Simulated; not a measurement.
## Electronic structure of CH₃₀Ge₁₉ in real space

Input

```
crystal:
  periodic: [false, false, false]
  atoms:
    - {symbol: Ge, position_ang: [-3.468654, -0.631694, -2.141884]}
    - {symbol: Ge, position_ang: [-3.481227, 2.126647, 0.618405]}
    - {symbol: Ge, position_ang: [-0.618819, -3.481602, -2.125498]}
    - {symbol: Ge, position_ang: [-0.611462, -0.611396, 0.611275]}
    - {symbol: Ge, position_ang: [2.141794, -3.468564, 0.632018]}
    - {symbol: Ge, position_ang: [2.202240, -0.608655, -2.202252]}
    - {symbol: Ge, position_ang: [2.125553, -0.618742, 3.481669]}
    - {symbol: Ge, position_ang: [-0.608554, 2.202063, -2.202465]}
    - {symbol: Ge, position_ang: [2.202049, 2.202178, 0.608519]}
    - {symbol: Ge, position_ang: [-0.631948, 2.141591, 3.468803]}
    - {symbol: Ge, position_ang: [-2.300103, -2.320709, -3.438533]}
    - {symbol: Ge, position_ang: [-2.015851, 0.795063, -0.802477]}
    - {symbol: Ge, position_ang: [-2.320646, 3.438932, 2.300622]}
    - {symbol: Ge, position_ang: [0.854576, 0.854450, -3.603849]}
    - {symbol: Ge, position_ang: [0.802499, -2.015822, -0.794902]}
    - {symbol: Ge, position_ang: [0.794764, 0.802385, 2.015819]}
    - {symbol: Ge, position_ang: [3.438508, -2.300583, 2.321452]}
    - {symbol: Ge, position_ang: [3.603649, 0.854018, -0.854144]}
    - {symbol: Ge, position_ang: [0.854594, 3.603574, -0.854742]}
    - {symbol: C, position_ang: [-1.751493, -1.751620, 1.750986]}
    - {symbol: H, position_ang: [-4.340904, 0.234936, -3.074136]}
    - {symbol: H, position_ang: [-4.423914, -1.353601, -1.166088]}
    - {symbol: H, position_ang: [-4.428365, 1.146323, 1.344579]}
    - {symbol: H, position_ang: [-4.360883, 3.048868, -0.251294]}
    - {symbol: H, position_ang: [-1.345579, -4.427537, -1.144432]}
    - {symbol: H, position_ang: [0.250431, -4.362495, -3.046973]}
    - {symbol: H, position_ang: [-2.395062, -1.126851, 2.389732]}
    - {symbol: H, position_ang: [-2.390066, -2.394883, 1.125708]}
    - {symbol: H, position_ang: [-1.126581, -2.390503, 2.394282]}
    - {symbol: H, position_ang: [1.165847, -4.423695, 1.353859]}
    - {symbol: H, position_ang: [3.073817, -4.340935, -0.234751]}
    - {symbol: H, position_ang: [3.092831, -1.505966, -3.092836]}
    - {symbol: H, position_ang: [1.144348, -1.345156, 4.427746]}
    - {symbol: H, position_ang: [3.047003, 0.250722, 4.362389]}
    - {symbol: H, position_ang: [-1.505757, 3.092548, -3.093275]}
    - {symbol: H, position_ang: [3.092570, 3.092821, 1.505837]}
    - {symbol: H, position_ang: [-1.354068, 1.165509, 4.423587]}
    - {symbol: H, position_ang: [0.234511, 3.073584, 4.341484]}
    - {symbol: H, position_ang: [-3.328389, -3.350847, -3.956306]}
    - {symbol: H, position_ang: [-1.639918, -1.669236, -4.667248]}
    - {symbol: H, position_ang: [-3.351062, 3.956276, 3.328786]}
    - {symbol: H, position_ang: [-1.668951, 4.667821, 1.641018]}
    - {symbol: H, position_ang: [0.050560, 0.051223, -4.644731]}
    - {symbol: H, position_ang: [1.803152, 1.801465, -4.372146]}
    - {symbol: H, position_ang: [4.667709, -1.641238, 1.670069]}
    - {symbol: H, position_ang: [3.955383, -3.328946, 3.351929]}
    - {symbol: H, position_ang: [4.643907, 0.049746, -0.050373]}
    - {symbol: H, position_ang: [4.372698, 1.802198, -1.800894]}
    - {symbol: H, position_ang: [0.051564, 4.644733, -0.050845]}
    - {symbol: H, position_ang: [1.801658, 4.371625, -1.803470]}
basis:
  gaussian: {orbitals: def2-TZVP, fitting: {mean_field: def2-universal-jkfit}, initial_orbitals: start.molden}
hamiltonian: {xc: pbe0, dispersion: d4}
scf: {omitted_lower_state_checks: [starts]}
output: {forces: true, orbitals: {seedname: orbitals}}
```

Command:

```sh
dft run in.yaml --threads 11 --pin off --events-out ev --progress --plain --max-ram 174080MiB --backend cuda --devices 0, --max-vram 75GiB
```

Geometry: r2SCAN-D4/def2-SVP.

Level of theory: RKS PBE0-D4/def2-TZVP.

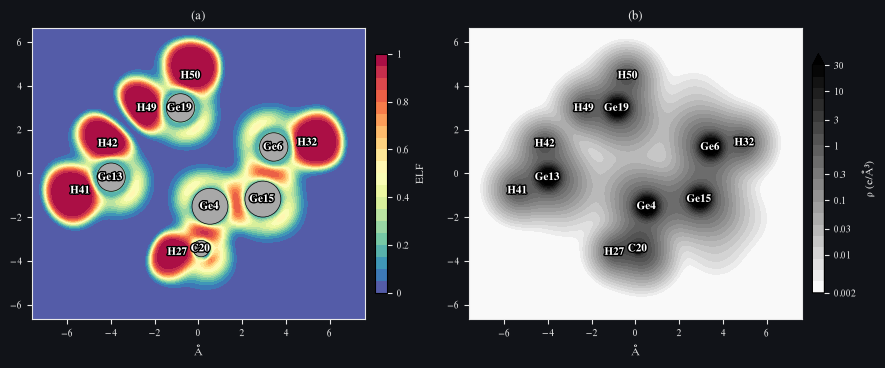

Figure 1. (a) electron localisation function; (b) total electron density on the plane of atoms Ge15, Ge6 and H32. Grey discs cover the atomic cores in the ELF map.

**Interpret the plot.**

The plane passes through Ge, C and H nuclei.
C–Ge (1.97 Å): ρ at the midpoint is about 0.83 e/Å³; the ELF peaks at about 0.90 between the atoms: localised, covalent bonding.
Ge–Ge (2.44 Å): ρ at the midpoint is about 0.55 e/Å³; the ELF peaks at about 0.85 between the atoms; localised, covalent bonding.
C–H (1.10 Å): the density is about 1.9 e/Å³ at the midpoint; the ELF climbs to about 1 towards the hydrogen, as it does in any bond to H: an ordinary covalent bond to hydrogen.
Ge–H (1.54 Å): ρ is about 1.1 e/Å³ halfway; the ELF climbs to about 1 towards the hydrogen.

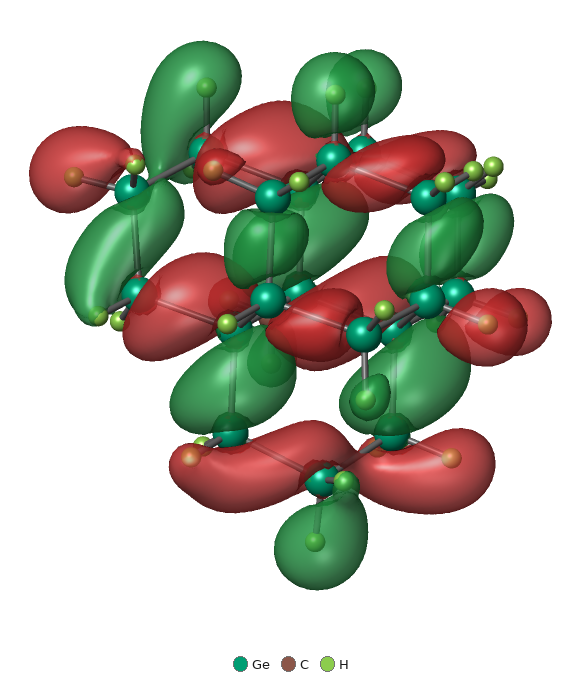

Figure 2. The HOMO at ±0.03 Å⁻³ᐟ² (green and red are the two phases), seen at a tilt.

**Describe this orbital and give its energy.**

No atom holds more than about 15 % of it (Hirshfeld); by element the shares are Ge 85 % and H 15 %. It is one of a degenerate set, so its orientation is arbitrary. Its energy is −6.80 eV.

The PBE0-D4/def2-TZVP single point behind this (50 atoms in its input) took 20 s of wall time on one NVIDIA H100 GPU, with 11 threads of AMD EPYC 7R13. The host was shared, and the program was a development build.
